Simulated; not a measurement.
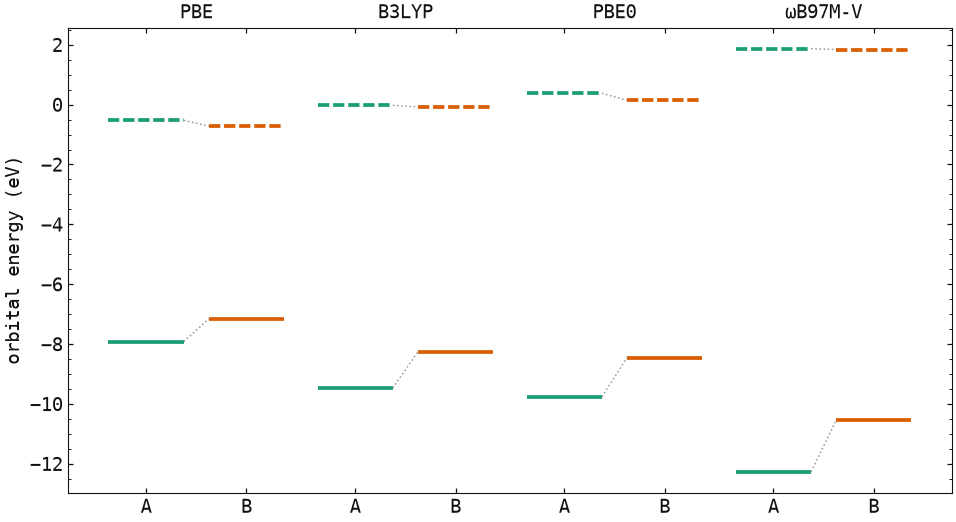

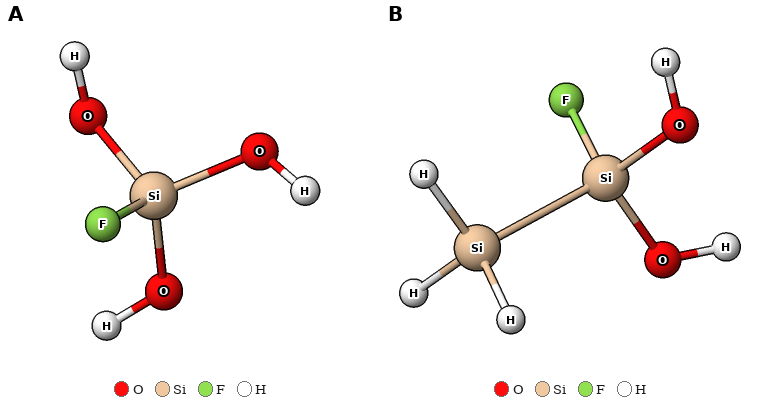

One change: A, SiH₃O₃F (SMILES O[Si](O)(O)F), becomes B, Si₂H₅O₂F (SMILES O[Si](O)(F)[SiH3]). OH on Si is replaced by SiH₃. HOMO (solid) and LUMO (dashed) computed in def2-TZVPP at PBE0-D4/def2-TZVP geometries, both minima by their frequencies, gas phase. Empty levels above zero depend strongly on the basis.

**What does the change do to HOMO and LUMO?**

PBE: the HOMO rises by 0.76 eV, the LUMO falls by 0.19 eV, and the separation goes from 7.39 to 6.44 eV. B3LYP: the HOMO rises by 1.22 eV, the LUMO falls by 0.05 eV, and the separation goes from 9.44 to 8.18 eV. PBE0: the HOMO rises by 1.31 eV, the LUMO falls by 0.24 eV, and the separation goes from 10.15 to 8.59 eV. ωB97M-V: the HOMO rises by 1.72 eV, the LUMO falls by 0.03 eV, and the separation goes from 14.14 to 12.39 eV.

**Do the functionals agree on the effect?**

They agree on the direction for both levels; the HOMO shift lies between 0.76 and 1.72 eV and the LUMO shift between −0.24 and −0.03 eV, while the separations themselves differ by up to 6.7 eV between functionals.
